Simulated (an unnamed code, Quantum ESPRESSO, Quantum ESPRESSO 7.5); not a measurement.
**Pt(111), 4 layers, one monolayer of Li on fcc sites: capacitance across a vacuum gap**

How does the Fermi level of Pt(111), 4 layers, one monolayer of Li on fcc sites move as charge is added against a counter-electrode?

Program: Quantum ESPRESSO 7.5. Level of theory: plane-wave DFT, PBE, GBRV ultrasoft pseudopotentials (geometry by the unnamed code with PAW datasets; geometry under PBE). Results are calculated unless marked as measured.

## 1. Starting point

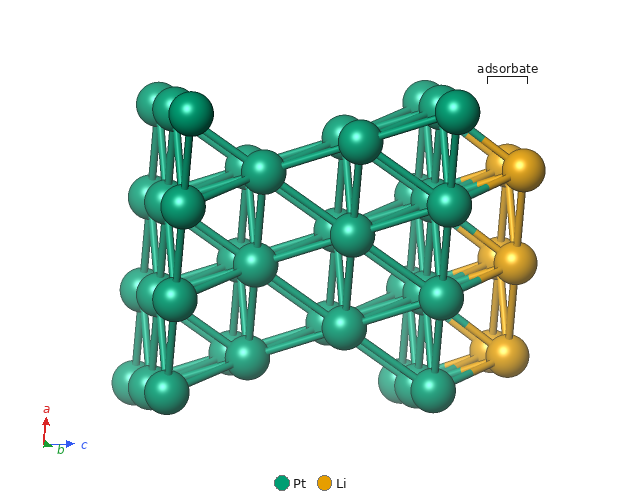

Start, viewed from the side, with the c axis across the page; platinum teal, lithium orange. 3×2×1 cells are drawn. Some periodic images of atoms are drawn too.

The cell holds 5 atoms: 4 Pt and 1 Li. Its edges and angles: a = 2.772 Å, b = 2.772 Å, c = 24.790 Å, α = 90.0°, β = 90.0°, γ = 60.0°. It derives from Pt. Vacuum lies along c.

## 2. Geometry from the unnamed code

A relaxation in the unnamed code fixes the structure of this slab for the runs on it.

input.yaml

```yaml
crystal:
  lattice:
    - [2.7718585823, 0.0, 0.0]
    - [1.3859292911, 2.4004999479, 0.0]
    - [0.0, 0.0, 24.7896391657]
  atoms:
    - { symbol: Pt, position: [0.0, 0.0, 0.3146475811] }
    - { symbol: Pt, position: [0.3333333333, 0.3333333333, 0.4059443136] }
    - { symbol: Pt, position: [0.6666666667, 0.6666666667, 0.4972410461] }
    - { symbol: Pt, position: [0.0, 0.0, 0.5885377786] }
    - { symbol: Li, position: [0.3333333333, 0.3333333333, 0.6732365009] }
kpoints:
  mp_grid: { grid: [12, 12, 1] }
hamiltonian:
  xc: pbe
scf:
  occupations: { method: fermi_dirac, width: 0.1 }
  convergence: { dr2_threshold: 1.0e-08 }
efield:
  axis: 3
  dipole_correction: true
  ramp_position: 0.97
  ramp_width: 0.04
relax:
  f_tol: 0.01
  constraints: [{ sites: [0, 1] }]
output:
  write_potential: true
  write_density: true
  volumetric_format: npy
```

Launch:

```console
$ dft run input.yaml --threads 4 --pin off --max-ram 8192MiB --backend cpu --events-out ev --progress --plain --runs-dir out
```

Numbers of over 12 decimals in the logs are rounded to 6 here.

The program printed:

```text
Engine: dft, x86_64-unknown-linux-gnu
Pseudopotentials: kind: paw
Pseudopotential: Pt, paw, valence charge 18, recommended cutoff 420 eV (normal), Pt.paw
Pseudopotential: Li, paw, valence charge 3, recommended cutoff 420 eV (normal), Li.paw
Functional definition: PBE
  parameter kappa = 0.804
  parameter beta = 0.066725
  exchange = pbe_x(kappa = kappa, mu = beta*pi^2/3)
  correlation = pbe_c(beta = beta)
Crystal: 5 atoms, lattice volume = 164.946 Å³
Basis set: ecut = 420 eV, 3263 PW (Γ), exchange–correlation on 40×40×360 points (8 copies of the dense FFT grid, shifted against one another)
Bands: 45, of which v1, the nominal top of the filled ones, is band 38 counted from 1 (37 counted from 0)
Symmetry: 6 space group operations
Space group: P3m1 (ITA 156), of the structure as read, at distance tolerance 5.5e-5 Å
k-points: 19 of 144 (time reversal used)
Non-local potential: Pt, projectors of the file, l = 0: 3, l = 1: 2, l = 2: 2, l = 3: 1
Non-local potential: Li, projectors of the file, l = 0: 3, l = 1: 2, l = 2: 1
PAW form: soft (Blöchl's): semilocal exchange-correlation on the pseudo side does not see the compensation charge
PAW one-centre angular grid: Pt, 590 points (default); XC on 64 Gauss nodes
PAW one-centre angular grid: Li, 110 points (default); XC on 64 Gauss nodes
Initial density: superposition of atomic densities (neutral atoms: chi_scale 0, normalization atom), corrected by the library's trained network
Initial wavefunctions: pseudopotential atomic-orbital guess
Functional: x = pbe(κ = 0.804, μ = 0.219515), c = pbe(β = 0.066725)
SCF iter   1: F=—  HF=-50296.580504 eV  |F-HF|=—  |Δ(HF+E_count)|=         —  Δρ=8.60e-3  dr2=2.34e0  ethr=1.77e-3  p=0.072 e·Å  D=7.92e-2 V/Å  ΔV_dip=-1.96 eV  dr2_dipole=7.39e-1  V_vac-E_F(+/−)=3.33/5.29 eV  ⟨swp⟩=8.6  Hψ=3778  notcnv=0
efield: sawtooth ramp at fractional position 0.9700 (set: `efield.ramp_position`, or a place that a band, a saddle search or an elastic batch's reference lends), width 0.0400; the density the first Hamiltonian is built on has a dipole p = 0.072 e·Å; the dipole correction subtracts the counter field D = 7.92e-2 V/Å, which shifts the + side's vacuum level by -1.96 eV against the − side's; the planar-averaged density in the ramp window peaks in size at 2.2e-5 e/Å³
preconditioner: auto → LDOS  [metal: Δε(μ)=0.003 eV  Ē_g=6.726 eV  σ=0.100 eV  W_gap=0.01  n_scr=18 (ndim 8)  ℏωp=18.5 eV  f_vac=0.519  D(μ)=6.69/eV (n_scr^D=50)  β→1.0]
SCF iter   2: F=—  HF=-50296.540637 eV  |F-HF|=—  |Δ(HF+E_count)|=   3.99e-2  Δρ=4.42e-3  dr2=7.28e-2  ethr=1.77e-3  p=0.071 e·Å  D=7.75e-2 V/Å  ΔV_dip=-1.92 eV  dr2_dipole=2.24e-3  V_vac-E_F(+/−)=3.71/5.63 eV  ⟨swp⟩=1.8  Hψ=1058  notcnv=0  defer=8
SCF iter   3: F=—  HF=-50296.534691 eV  |F-HF|=—  |Δ(HF+E_count)|=   5.95e-3  Δρ=1.87e-3  dr2=5.36e-2  ethr=9.71e-5  p=0.070 e·Å  D=7.64e-2 V/Å  ΔV_dip=-1.89 eV  dr2_dipole=1.42e-3  V_vac-E_F(+/−)=3.70/5.59 eV  ⟨swp⟩=2.2  Hψ=1411  notcnv=0  defer=11
SCF iter   4: F=—  HF=-50296.532234 eV  |F-HF|=—  |Δ(HF+E_count)|=   2.46e-3  Δρ=1.03e-3  dr2=8.82e-3  ethr=7.15e-5  p=0.071 e·Å  D=7.79e-2 V/Å  ΔV_dip=-1.93 eV  dr2_dipole=7.75e-4  V_vac-E_F(+/−)=3.70/5.63 eV  ⟨swp⟩=2.0  Hψ=1184  notcnv=0  defer=11
SCF iter   5: F=—  HF=-50296.531825 eV  |F-HF|=—  |Δ(HF+E_count)|=   4.09e-4  Δρ=4.86e-4  dr2=1.58e-3  ethr=1.18e-5  p=0.072 e·Å  D=7.84e-2 V/Å  ΔV_dip=-1.94 eV  dr2_dipole=4.88e-4  V_vac-E_F(+/−)=3.70/5.64 eV  ⟨swp⟩=1.9  Hψ=1188  notcnv=0  defer=11
SCF iter   6: F=—  HF=-50296.531711 eV  |F-HF|=—  |Δ(HF+E_count)|=   1.13e-4  Δρ=1.61e-4  dr2=2.05e-4  ethr=2.11e-6  p=0.072 e·Å  D=7.90e-2 V/Å  ΔV_dip=-1.96 eV  dr2_dipole=1.94e-5  V_vac-E_F(+/−)=3.68/5.64 eV  ⟨swp⟩=2.0  Hψ=1122  notcnv=0  defer=11
SCF iter   7: F=—  HF=-50296.531702 eV  |F-HF|=—  |Δ(HF+E_count)|=   9.23e-6  Δρ=6.64e-5  dr2=2.51e-5  ethr=2.73e-7  p=0.072 e·Å  D=7.91e-2 V/Å  ΔV_dip=-1.96 eV  dr2_dipole=1.62e-6  V_vac-E_F(+/−)=3.68/5.64 eV  ⟨swp⟩=2.3  Hψ=1176  notcnv=0  defer=11
SCF iter   8: F=—  HF=-50296.531737 eV  |F-HF|=—  |Δ(HF+E_count)|=   3.48e-5  Δρ=3.81e-5  dr2=6.14e-6  ethr=3.34e-8  p=0.072 e·Å  D=7.91e-2 V/Å  ΔV_dip=-1.96 eV  dr2_dipole=7.05e-8  V_vac-E_F(+/−)=3.68/5.64 eV  ⟨swp⟩=1.9  Hψ=1086  notcnv=0  defer=11
SCF iter   9: F=—  HF=-50296.531724 eV  |F-HF|=—  |Δ(HF+E_count)|=   1.33e-5  Δρ=1.66e-5  dr2=1.61e-6  ethr=8.19e-9  p=0.072 e·Å  D=7.91e-2 V/Å  ΔV_dip=-1.96 eV  dr2_dipole=3.73e-8  V_vac-E_F(+/−)=3.68/5.64 eV  ⟨swp⟩=2.1  Hψ=1182  notcnv=0  defer=8
SCF iter  10: F=—  HF=-50296.531724 eV  |F-HF|=—  |Δ(HF+E_count)|=   1.60e-7  Δρ=6.56e-6  dr2=2.66e-7  ethr=2.14e-9  p=0.072 e·Å  D=7.91e-2 V/Å  ΔV_dip=-1.96 eV  dr2_dipole=1.06e-8  V_vac-E_F(+/−)=3.68/5.64 eV  ⟨swp⟩=2.0  Hψ=1058  notcnv=0  defer=8
SCF iter  11: F=—  HF=-50296.531724 eV  |F-HF|=—  |Δ(HF+E_count)|=   9.20e-8  Δρ=1.42e-6  dr2=1.85e-8  ethr=3.55e-10  p=0.072 e·Å  D=7.91e-2 V/Å  ΔV_dip=-1.96 eV  dr2_dipole=2.71e-10  V_vac-E_F(+/−)=3.68/5.64 eV  ⟨swp⟩=1.7  Hψ=987  notcnv=0  defer=8
SCF iter  12: F=-50296.531724 eV  HF=-50296.531724 eV  |F-HF|=1.76e-9  |Δ(HF+E_count)|=   4.11e-9  Δρ=4.55e-7  dr2=1.41e-9  ethr=1.33e-11  p=0.072 e·Å  D=7.91e-2 V/Å  ΔV_dip=-1.96 eV  dr2_dipole=2.12e-11  V_vac-E_F(+/−)=3.68/5.64 eV  ⟨swp⟩=9.6  Hψ=5804  notcnv=0
SCF 1 converged in 12 iterations: F = -50296.531724 eV  dr2 = 1.41e-9
  greatest PAW one-centre occupation: 1.000 electrons in one spin orbital (limit 2), on the Pt atom at site 2 (counted from 0), in its partial waves of l = 0
relax step   1: F+E_penalty+E_count = -50296.53172394 eV  Δ(F+E_penalty+E_count) = +0.000e0 eV  max|allowed force component| = 1.131e0 eV/Å  Δτ_max = 0.0000 Å  (12 SCF iters, accepted)
Initial density: handed on by an earlier stage of this run
Initial wavefunctions: those handed on with the density
iter 1 solved again at ethr=2.91e-4 eV; its pass at ethr=3.10e-3 eV (dr2=2.18e-1 eV) is discarded
SCF iter   1: F=—  HF=-50296.652506 eV  |F-HF|=—  |Δ(HF+E_count)|=         —  Δρ=1.15e-2  dr2=2.25e-1  ethr=2.91e-4  p=0.072 e·Å  D=7.91e-2 V/Å  ΔV_dip=-1.96 eV  dr2_dipole=5.67e-2  V_vac-E_F(+/−)=3.72/5.68 eV  ⟨swp⟩=1.1  Hψ=3446  notcnv=0  defer=5
[...]
SCF iter  11: F=-50296.615212 eV  HF=-50296.615212 eV  |F-HF|=5.87e-9  |Δ(HF+E_count)|=   8.18e-9  Δρ=1.46e-6  dr2=9.09e-9  ethr=1.33e-11  p=0.082 e·Å  D=9.01e-2 V/Å  ΔV_dip=-2.23 eV  dr2_dipole=1.27e-9  V_vac-E_F(+/−)=3.44/5.67 eV  ⟨swp⟩=8.4  Hψ=6334  notcnv=0
SCF 2 converged in 11 iterations: F = -50296.615212 eV  dr2 = 9.09e-9
  greatest PAW one-centre occupation: 1.000 electrons in one spin orbital (limit 2), on the Pt atom at site 1 (counted from 0), in its partial waves of l = 0
relax step   2: F+E_penalty+E_count = -50296.61521192 eV  Δ(F+E_penalty+E_count) = -8.349e-2 eV  max|allowed force component| = 2.696e-1 eV/Å  Δτ_max = 0.1946 Å  (11 SCF iters, accepted)
SCF iter   1: F=—  HF=-50296.631492 eV  |F-HF|=—  |Δ(HF+E_count)|=         —  Δρ=3.89e-3  dr2=1.19e-1  ethr=4.64e-4  p=0.082 e·Å  D=9.01e-2 V/Å  ΔV_dip=-2.23 eV  dr2_dipole=8.30e-3  V_vac-E_F(+/−)=3.44/5.67 eV  ⟨swp⟩=3.4  Hψ=1842  notcnv=0  defer=11
efield: sawtooth ramp at fractional position 0.9700 (set: `efield.ramp_position`, or a place that a band, a saddle search or an elastic batch's reference lends), width 0.0400; the density the first Hamiltonian is built on has a dipole p = 0.082 e·Å; the dipole correction subtracts the counter field D = 9.01e-2 V/Å, which shifts the + side's vacuum level by -2.23 eV against the − side's; the planar-averaged density in the ramp window peaks in size at 5.6e-6 e/Å³
preconditioner: auto → LDOS  [metal: Δε(μ)=0.028 eV  Ē_g=6.699 eV  σ=0.100 eV  W_gap=0.07  n_scr=18 (ndim 8)  ℏωp=18.5 eV  f_vac=0.518  D(μ)=6.59/eV (n_scr^D=50)  β→1.0]
SCF iter   2: F=—  HF=-50296.627091 eV  |F-HF|=—  |Δ(HF+E_count)|=   4.40e-3  Δρ=2.29e-3  dr2=2.63e-2  ethr=1.58e-4  p=0.079 e·Å  D=8.72e-2 V/Å  ΔV_dip=-2.16 eV  dr2_dipole=1.09e-3  V_vac-E_F(+/−)=3.52/5.68 eV  ⟨swp⟩=2.0  Hψ=1427  notcnv=0  defer=12
SCF iter   3: F=—  HF=-50296.623930 eV  |F-HF|=—  |Δ(HF+E_count)|=   3.16e-3  Δρ=9.69e-4  dr2=8.68e-3  ethr=3.50e-5  p=0.080 e·Å  D=8.78e-2 V/Å  ΔV_dip=-2.18 eV  dr2_dipole=1.48e-3  V_vac-E_F(+/−)=3.51/5.68 eV  ⟨swp⟩=2.0  Hψ=1461  notcnv=0  defer=12
SCF iter   4: F=—  HF=-50296.623115 eV  |F-HF|=—  |Δ(HF+E_count)|=   8.15e-4  Δρ=4.12e-4  dr2=1.88e-3  ethr=1.16e-5  p=0.080 e·Å  D=8.78e-2 V/Å  ΔV_dip=-2.18 eV  dr2_dipole=3.79e-4  V_vac-E_F(+/−)=3.51/5.68 eV  ⟨swp⟩=2.0  Hψ=1136  notcnv=0  defer=12
SCF iter   5: F=—  HF=-50296.622942 eV  |F-HF|=—  |Δ(HF+E_count)|=   1.72e-4  Δρ=1.75e-4  dr2=3.45e-4  ethr=2.50e-6  p=0.080 e·Å  D=8.77e-2 V/Å  ΔV_dip=-2.17 eV  dr2_dipole=4.96e-5  V_vac-E_F(+/−)=3.51/5.68 eV  ⟨swp⟩=2.0  Hψ=1101  notcnv=0  defer=12
SCF iter   6: F=—  HF=-50296.622922 eV  |F-HF|=—  |Δ(HF+E_count)|=   2.10e-5  Δρ=5.24e-5  dr2=3.72e-5  ethr=4.60e-7  p=0.080 e·Å  D=8.78e-2 V/Å  ΔV_dip=-2.18 eV  dr2_dipole=8.58e-7  V_vac-E_F(+/−)=3.51/5.68 eV  ⟨swp⟩=2.0  Hψ=1212  notcnv=0  defer=12
SCF iter   7: F=—  HF=-50296.622939 eV  |F-HF|=—  |Δ(HF+E_count)|=   1.78e-5  Δρ=2.49e-5  dr2=6.50e-6  ethr=4.96e-8  p=0.080 e·Å  D=8.79e-2 V/Å  ΔV_dip=-2.18 eV  dr2_dipole=6.67e-7  V_vac-E_F(+/−)=3.50/5.68 eV  ⟨swp⟩=1.6  Hψ=950  notcnv=0  defer=12
SCF iter   8: F=—  HF=-50296.622939 eV  |F-HF|=—  |Δ(HF+E_count)|=   5.25e-7  Δρ=1.03e-5  dr2=1.41e-6  ethr=8.67e-9  p=0.080 e·Å  D=8.79e-2 V/Å  ΔV_dip=-2.18 eV  dr2_dipole=4.31e-7  V_vac-E_F(+/−)=3.50/5.68 eV  ⟨swp⟩=1.9  Hψ=1072  notcnv=0  defer=12
SCF iter   9: F=—  HF=-50296.622939 eV  |F-HF|=—  |Δ(HF+E_count)|=   3.97e-8  Δρ=3.91e-6  dr2=7.03e-8  ethr=1.88e-9  p=0.080 e·Å  D=8.79e-2 V/Å  ΔV_dip=-2.18 eV  dr2_dipole=1.92e-8  V_vac-E_F(+/−)=3.50/5.68 eV  ⟨swp⟩=1.8  Hψ=965  notcnv=0  defer=12
SCF iter  10: F=—  HF=-50296.622939 eV  |F-HF|=—  |Δ(HF+E_count)|=   8.54e-9  Δρ=1.65e-6  dr2=1.07e-8  ethr=9.37e-11  p=0.080 e·Å  D=8.79e-2 V/Å  ΔV_dip=-2.18 eV  dr2_dipole=2.56e-10  V_vac-E_F(+/−)=3.50/5.68 eV  ⟨swp⟩=2.0  Hψ=1164  notcnv=0  defer=12
SCF iter  11: F=-50296.622939 eV  HF=-50296.622939 eV  |F-HF|=8.95e-10  |Δ(HF+E_count)|=   8.16e-9  Δρ=7.13e-7  dr2=3.29e-9  ethr=1.33e-11  p=0.080 e·Å  D=8.79e-2 V/Å  ΔV_dip=-2.18 eV  dr2_dipole=3.51e-11  V_vac-E_F(+/−)=3.50/5.68 eV  ⟨swp⟩=9.0  Hψ=5405  notcnv=0
SCF 3 converged in 11 iterations: F = -50296.622939 eV  dr2 = 3.29e-9
relax step   3: F+E_penalty+E_count = -50296.62293887 eV  Δ(F+E_penalty+E_count) = -7.727e-3 eV  max|allowed force component| = 9.361e-3 eV/Å  Δτ_max = 0.0641 Å  (11 SCF iters, accepted)
NSCF: frozen V_eff on 19 k-points
the band table was solved once a step of the walk had ended and its energy, with any forces and stress, was formed, with the checks that follow a solve (4197 applications of the Hamiltonian). They found nothing against the state; the energy, forces and stress were not computed again (output.eigenvalues in the input reference)
WARN: The output density's exchange-correlation potential varies sharply where the density is thin. Do not read a vacuum level from v_tot or v_xc, or from such a field of the output density. On a cell that repeats whose density bears no net charge and no dipole along the vacuum's axis use v_es (v_loc + v_h of the components); under efield.dipole_correction with no amplitude use v_es + v_field, which holds any externa [...]
SCF converged after 11 iterations
Free energy (F): -50296.622939 eV
Harris-Foulkes:  -50296.622939 eV  (|F-HF|=8.95e-10)
Internal energy: -50296.411754 eV  (E = F + TS)
E sigma→0 (E₀):  -50296.517347 eV
Entropy (-TS):   -0.211184 eV (-42.237 meV/atom)
Fermi energy:    6.204456 eV
Dipole field:    D = 0.087949 V/Å  (p = 0.080170 e·Å, saw-weighted, corrected)
Work function:   Φ+ = 3.5016 eV   Φ− = 5.6818 eV
Levels:          The Fermi level and band energies are counted from a zero that moves with the ramp; work functions are not
--- Per-component energies (eV) ---
  E_band       = -1803.706254
  E_kinetic    = 2571.123962
  E_local      = -123536.609244  (includes V_loc(G=0)·N_el)
  E_nonlocal   = 766.524462
  E_hartree    = 60390.571917
  E_xc         = -1056.544385
  E_vxc        = -1223.324605  (∫ρ·V_xc dr)
  E_paw        = -37837.112936  (= ΣΔE_a)
  E_vpaw       = -1166.921563  (= ΣTr[D̂ρ^β])
  E_aug_tail   = 0.000809  (compensation charges beyond the density's cutoff)
  E_efield     = 0.003525  (sawtooth field / dipole correction)
  E_vefield    = 4.359590  (∫n·V_field dr)
  E_ewald      = 48405.630135
  E_smearing   = -0.211184  (= −TS)
  E_closure    = 0.000000  (closes the sum)
  Σ components = -50296.622939   (vs F -50296.622939, Δ=0.00e0)
--- Forces (eV/Å), atoms counted from 1 ---
  atom   1  Pt    -0.00000000    -0.00000000    -0.51043404
  atom   2  Pt     0.00000000    -0.00000000     0.51796849
  atom   3  Pt    -0.00000000     0.00000000    -0.00936079
  atom   4  Pt    -0.00000000    -0.00000000    -0.00603557
  atom   5  Li    -0.00000000     0.00000000     0.00785156
  max |Σ_I F_I| component: 1.03e-5 eV/Å
--- Band table (eV; the first three rows and the last of 19) ---
  k-point 0: bands = [... 34 lower, 4.7267, 4.9882, 4.9882, 5.5450, 5.5450, 5.8788, 6.1128, 6.1128, ... 3 higher]
  k-point 1: bands = [... 34 lower, 4.5970, 4.9510, 4.9846, 5.2323, 5.5449, 5.7470, 6.1241, 6.5004, ... 3 higher]
  k-point 2: bands = [... 34 lower, 4.4338, 4.5827, 4.9335, 5.3643, 5.5292, 6.1476, 6.1939, 7.3842, ... 3 higher]
  k-point 18: bands = [... 34 lower, 5.7825, 5.8367, 5.9282, 9.3362, 10.0037, 11.1685, 11.2676, 11.4309, ... 3 higher]
--- Relaxed structure (3 steps of the walk, 3 accepted, 0 SCFs on fresh bases) ---
  F+E_penalty+E_count = -50296.62293887 eV   max|allowed force component| = 9.361e-3 eV/Å
  atoms:
    - { symbol: Pt, position: [-1.4802973661453342e-17, -1.480297366145334e-17, 0.314648] }
    - { symbol: Pt, position: [0.333333, 0.333333, 0.405944] }
    - { symbol: Pt, position: [0.666667, 0.666667, 0.500045] }
    - { symbol: Pt, position: [-1.1435930819971818e-17, -1.6486495082194102e-17, 0.597348] }
    - { symbol: Li, position: [0.333333, 0.333333, 0.676630] }
```

Run time: 6.7 s. Hardware: 4 threads of Intel Xeon Platinum 8559C (Emerald Rapids), shared host; peak memory 0.54 GiB.

The steps of the relaxation:

| step | energy less that of the first step (eV) | largest force component (eV/Å) |
| --- | --- | --- |
| 1 | 0.0000 | 1.1315 |
| 2 | -0.0835 | 0.2696 |
| 3 | -0.0912 | 0.0094 |

Forces are held to the 6 operations that the run works with; a distortion that breaks them can't arise in this run.

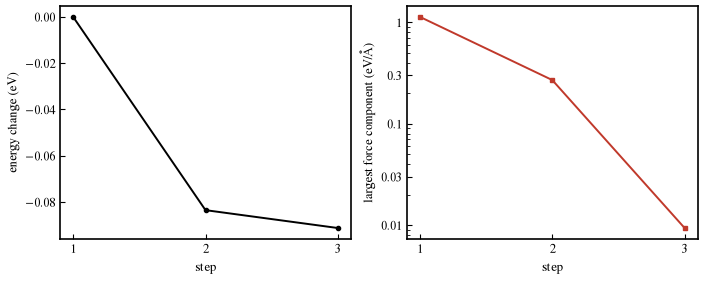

Energy and largest force along the relaxation.

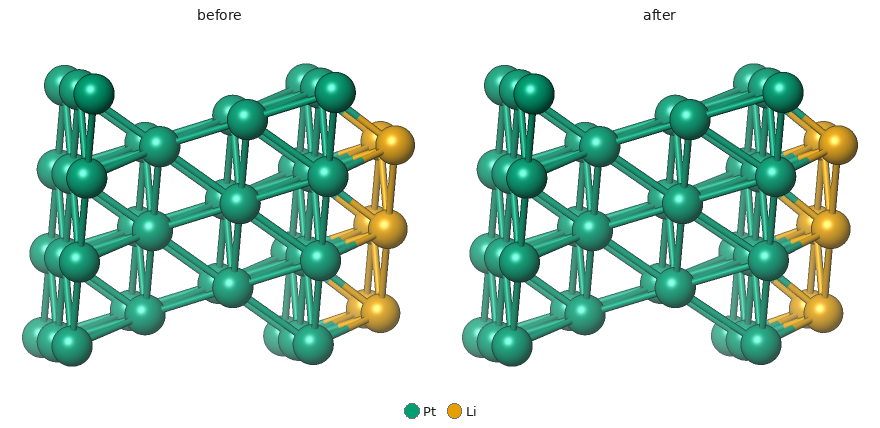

The structure before and after the relaxation, drawn at the same scale.

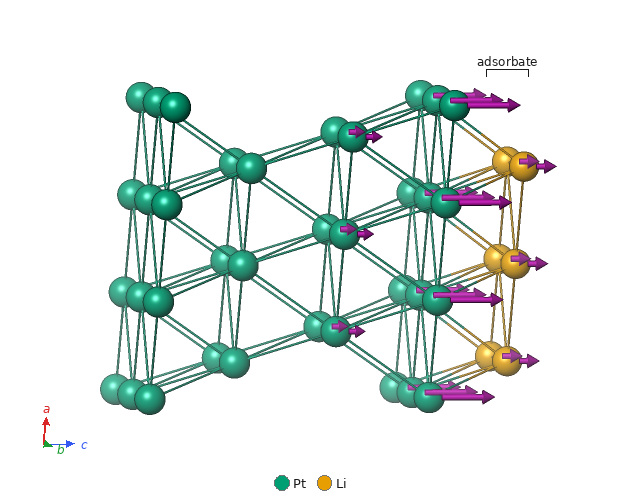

Displacements in the relaxation, exaggerated; the longest in the cell stands for 0.22 Å. 3×2×1 cells are drawn. Some periodic images of atoms are drawn too.

The atoms that moved most (Å):

| atom | dx | dy | dz | length |
| --- | --- | --- | --- | --- |
| Pt4 | 0.000 | 0.000 | 0.218 | 0.218 |
| Li5 | 0.000 | 0.000 | 0.084 | 0.084 |
| Pt3 | 0.000 | 0.000 | 0.070 | 0.070 |

Final coordinates:

```cif
data_structure
_symmetry_space_group_name_H-M 'P 1'
_symmetry_Int_Tables_number 1
_cell_length_a 2.7719
_cell_length_b 2.7719
_cell_length_c 24.7896
_cell_angle_alpha 90.000
_cell_angle_beta 90.000
_cell_angle_gamma 60.000
_cell_volume 164.95
loop_
_atom_site_label
_atom_site_type_symbol
_atom_site_fract_x
_atom_site_fract_y
_atom_site_fract_z
_atom_site_occupancy
Pt1 Pt 0.00000 0.00000 0.31465 1
Pt2 Pt 0.33333 0.33333 0.40594 1
Pt3 Pt 0.66667 0.66667 0.50004 1
Pt4 Pt 0.00000 0.00000 0.59735 1
Li5 Li 0.33333 0.33333 0.67663 1
```

The relaxation lowers the energy by 18 meV an atom. Held were the atoms numbered 1 and 2; the forces quoted are those on the free ones.

Read from the output:

- free energy: -50296.6229 eV
- energy at zero smearing: -50296.5173 eV
- smearing term TS: 0.2112 eV
- Fermi energy: 6.204 eV
- symmetry operations: 6
- work function of the upper face: 3.502 eV
- work function of the lower face: 5.682 eV
- dipole along the normal: 0.08017 e·Å

(Part 1 of 6 ends here.)

[Logs are printed without paths, hosts, clocks, repeated set-up lines and the standing remarks that a program may print on its own settings, such as how far it seeks lower states.]

[Hosts, paths, dates, database ids (printed as entryN), source tags and the programs' standing remarks are cut or masked in the printed files.]

[Maps of the electrostatic potential energy from the unnamed code leave out the sawtooth potential of an applied field or a dipole correction, so their vacuum need not be flat; planar profiles and work functions include it.]
